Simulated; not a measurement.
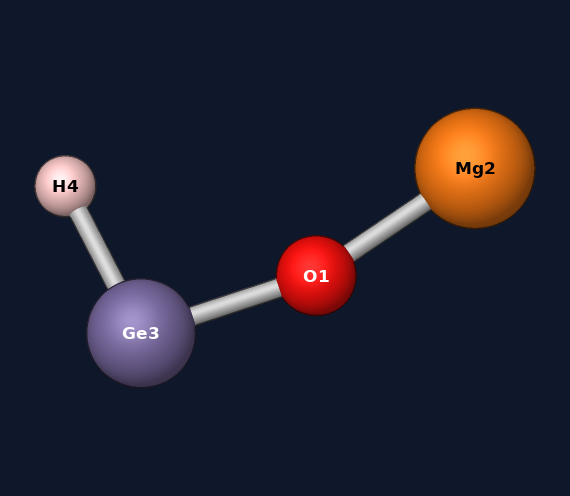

The questions are on Mulliken charges. State: neutral, doublet. The computed structure is the end point of a PBE-D4/def2-SVP optimisation. No frequency run is at hand to confirm it as a minimum. Properties computed with UKS PBE-D4/def2-SVP.

> Which atom carries the highest charge (most positive or least negative)?

Mg2 (0.44 e).

> And the lowest?

O1 (−0.65 e).

Give the Mulliken charges atom by atom.

```tsv
atom	value (e)
O1	−0.65
Mg2	0.44
Ge3	0.38
H4	−0.17
```

Mulliken values depend strongly on the basis set and can even reverse the polarity of a bond.

Cost: the run behind this (4 atoms in its input) took 52 s of wall time on 2 threads of Arm Neoverse V1. The host was shared with other jobs. The program was a development build.
